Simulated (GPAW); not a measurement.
# MoSi2As4 monolayer: dipole along the normal against field, fitted and tested on a withheld row

System: MoSi2As4 monolayer, 4 As, 2 Si and 1 Mo in the cell. Cell as run: a = 3.611, b = 3.611, c = 26.000 Å, angles 90.0, 90.0, 120.0°, 7 atoms. From the study “Screening of a field by MoSi2As4 monolayer”.

Method: GPAW, PAW setups; layer in a repeated cell with vacuum, relaxation of atoms and in-plane cell; induced dipole against applied field (GPAW 26.7.0). Settings shared by all rows: cutoff 400 eV. The levels nearest the Fermi level on the mesh lie 0.757 eV apart, so the slab is gapped there: the smearing puts the Fermi level inside the gap, and from either face the ionisation energy is the work function plus 0.38 eV. Both are Kohn-Sham levels on the mesh, and semilocal gaps are too small, so the affinity tends to come out too large and the ionisation energy too small. The layer's cell and atoms come from the relaxation; spin-orbit coupling and temperature are left out.

Results; the value marked ? is withheld:

```
field (V/Å)  dipole along the normal (e·Å)
       -0.2                        -0.1500
       -0.1                        -0.0750
      -0.05                              ?
          0                        -0.0001
       0.05                         0.0375
        0.1                         0.0750
        0.2                         0.1500
        0.3                         0.2250
```

**Question.** Choose a law, fit it, and give the withheld dipole along the normal (field = -0.05 V/Å).

**Law.** In a weak field the induced dipole is proportional to the field, so the points should lie on a straight line whose intercept is the permanent dipole. In symbols, p = c0 + c1 F, with dipole along the normal in e·Å.

**Fit.** Least squares on 7 rows: the means are 0.05 for F and 0.0374857 for the value; the sums about the means are Sxx = 0.175 and Sxy = 0.131255. So c1 = Sxy/Sxx = 0.750029 and c0 = 0.0374857 − c1 × 0.05 = -1.5714e-5.

```csv
field (V/Å),computed,fit,computed − fit
-0.2,-0.1500,-0.15002,0.00002
-0.1,-0.0750,-0.07502,0.00002
0,-0.0001,-0.00002,-0.00008
0.05,0.0375,0.03749,0.00001
0.1,0.0750,0.07499,0.00001
0.2,0.1500,0.14999,0.00001
0.3,0.2250,0.22499,0.00001
```

The slope, 0.75 e Å²/V, is the response of the cell; times 14.40 eV Å it is a polarisability volume α of 10.8 Å³. Over the cell's area of 11.29 Å², 4πα/A = 12 Å, which in a slab model is d (1 − 1/ε).

**Prediction.** At field = -0.05 V/Å the law predicts -0.03752 e·Å. The computed value is -0.0375 e·Å, within one unit of its last digit of the prediction. The row lies between fitted rows, so this is an interpolation. The miss is of the size of the rounding of the printed values.

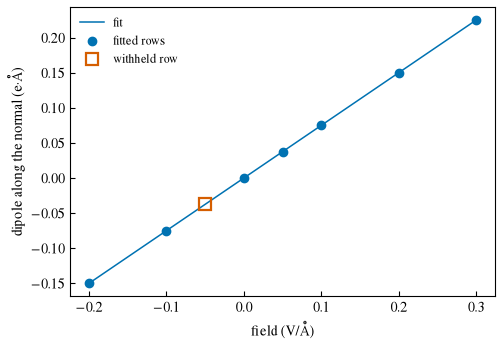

The rows, the fitted law and the withheld row.

Measured cost of this study's runs, whether or not they are used above (GPAW, whole script, PBE, Si2MoAs4, 7 atoms, k-mesh 9×9, cutoff 400 eV): 8 runs, 2 to 9.6 min each, on 1 thread of Arm Neoverse N1, shared host.

[Logs are printed without paths, hosts, clocks, repeated set-up lines and the standing remarks that a program may print on its own settings, such as how far it seeks lower states.]

[Hosts, paths, dates, database ids (printed as entryN), source tags and the programs' standing remarks are cut or masked in the printed files.]
